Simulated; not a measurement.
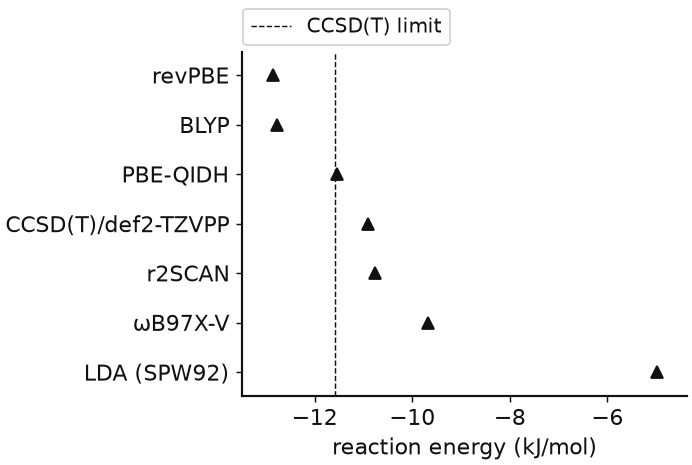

Electronic reaction energy of C₂H₁₀OSi₂ (O[SiH2]CC[SiH3]) + C₃H₆ (C1CC1) → C₃H₈Si ([SiH3]C1CC1) + C₂H₈OSi (CC[SiH2]O) (SMILES in brackets) at several levels (functionals in def2-TZVPP unless a basis is named), isolated molecules at PBE0-D4 triple-zeta geometries, minima by their frequencies, no zero-point or thermal terms. The line is frozen-core CCSD(T) at the basis limit (MP2 extrapolated from triple and quadruple zeta, plus CCSD(T) less MP2 in a smaller set). PBE-QIDH holds a correlation term that converges slowly with the basis, so part of the distance to the limit is basis error. No dispersion term is added to revPBE, BLYP, PBE-QIDH and r2SCAN. The distance of CCSD(T)/def2-TZVPP to the limit includes basis error.

### What do zero-point energy and temperature add?

Zero-point change −0.7 kJ/mol; at 298.15 K and 1 bar the CCSD(T) limit plus thermal terms gives an enthalpy of reaction of −11.4 and a free energy of −18.7 kJ/mol (harmonic PBE0-D4 modes, ideal gas).

### What range do the values span, the line included?

From −12.9 kJ/mol (revPBE) to −5.0 kJ/mol (LDA (SPW92)).

Caveats: one conformer of each flexible molecule.
